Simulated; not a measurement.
```xyz
8
charge 1, multiplicity 1
C     0.1558    1.3267   -0.3180
B    -0.1344   -0.0084    0.0774
C    -0.2820   -1.1901    0.7673
O    -0.7300   -2.4512    0.5980
H     0.6002    2.0343    0.3792
H    -1.1065   -2.7964   -0.2398
H    -0.0404    1.7197   -1.3122
H    -0.6850   -3.0769    1.3474
```

Describe the molecule in this file.

The species is C₂H₄BO⁺. This geometry has Cs symmetry. All atoms lie on one plane. Coordination, clear cases only: 1 C trigonal planar; 1 C bent; 1 O trigonal planar.

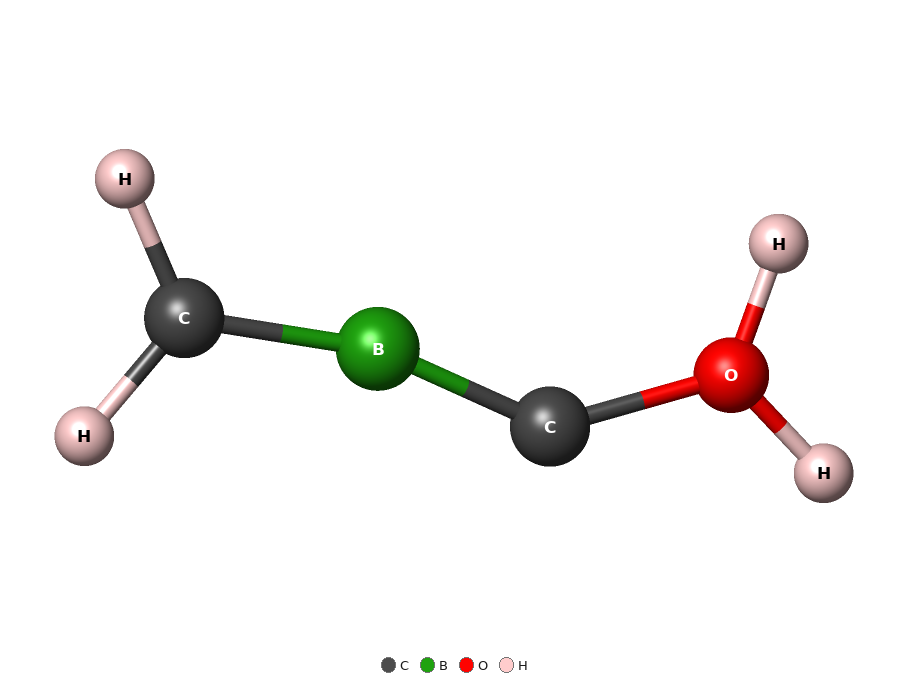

The picture comes from a calculation with the program.

Time and hardware: the CCSD(T)/def2-TZVPP run behind this (8 atoms in its input) took 54 s on 2 threads of Arm Neoverse V1. The host was shared, so the time is rough. The program was a development build.
